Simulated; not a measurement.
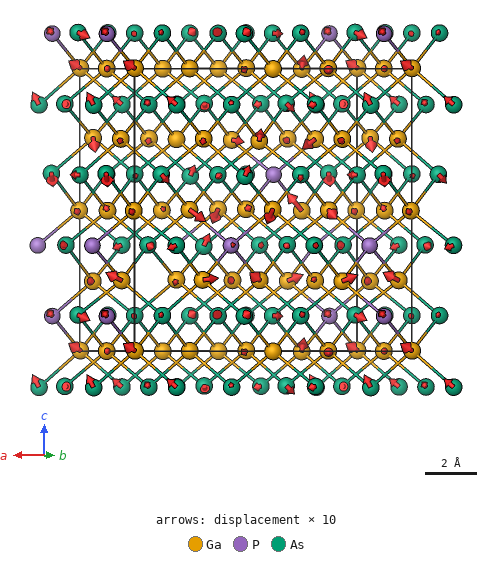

A relaxation of a crystal of Ga32P4As28 (a generated structure). The starting structure is drawn; red arrows show the displacements, 10 times their true length.

The picture is a ball-and-stick view of the cell of the calculation, seen from a free direction.

Computed with an electronic-structure code, DFT, PBEsol, PAW, plane waves. (plane-wave cutoff 420 eV; k-point mesh 1 × 1 × 1; mesh shifted by (0.25, 0.25, 0.25); no spin polarisation; cell relaxed at fixed shape; force threshold 0.03 eV/Å; at most 80 steps)

What did the optimiser do to the structure, and how much energy did it gain?

A Ga atom moves most relative to the cell: 0.10 Å along [3 1 3]. By element the largest moves are Ga 0.10 Å, As 0.08 Å, P 0.04 Å. The volume changes by −0.2 %, with a = b = c 11.267 → 11.261 Å (−0.1 %). Among the contacts that change: Ga–P 2.471 → 2.376 Å, As–Ga 2.353 → 2.440 Å, As–Ga 2.525 → 2.446 Å, As–Ga 2.371 → 2.450 Å. Bond angles that change, for instance: P–Ga–As 106.3° → 110.9°, Ga–As–Ga 113.5° → 109.0°, Ga–As–Ga 106.3° → 110.5°. The space group stays P1 (No. 1). Over 3 geometry steps the energy falls by 0.768 eV per cell of the calculation. Largest force component: 0.84 eV/Å at the start, 0.018 eV/Å at the end. The pressure goes from 0.07 to 0.00 GPa. The run took 7 s on 1 × NVIDIA H100 80GB HBM3 with 4 threads of AMD EPYC 7R13 Processor, peak memory 1.4 GiB.
